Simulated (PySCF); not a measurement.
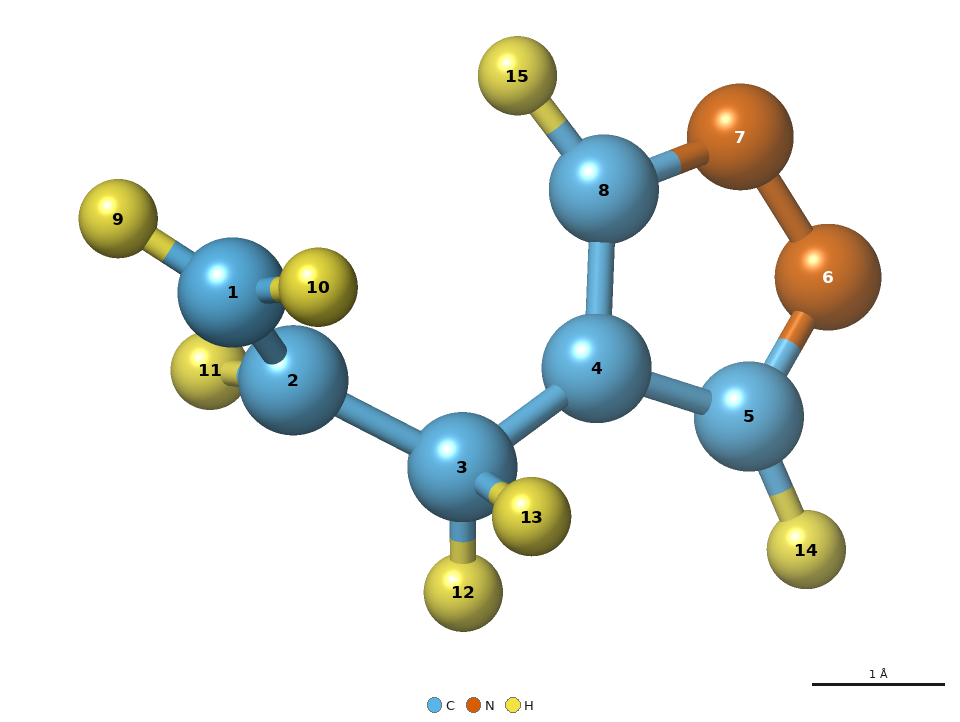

Orthographic view with a scale bar. Charge −1, singlet. Geometry: a frame of a GFN2-xTB molecular-dynamics simulation, not a minimum.

Give an XYZ file in the frame of the picture: x to the right, y up, z towards the viewer, origin at the mean of the atomic positions.

```xyz
15
C6H7N2
C   -2.01   0.38   1.51
C   -1.55  -0.29   0.48
C   -0.27  -0.94   0.26
C    0.75  -0.19  -0.44
C    1.90  -0.56  -1.13
N    2.50   0.50  -1.63
N    1.84   1.56  -1.27
C    0.80   1.16  -0.50
H   -2.88   0.94   1.51
H   -1.36   0.42   2.32
H   -2.18  -0.21  -0.45
H   -0.26  -1.89  -0.18
H    0.25  -1.32   1.25
H    2.34  -1.57  -1.38
H    0.15   2.02  -0.35
```

Run time: the PBE0/pcSseg-1 NMR shielding run behind this (15 atoms in its input) took 66 s on one thread (processor not recorded).
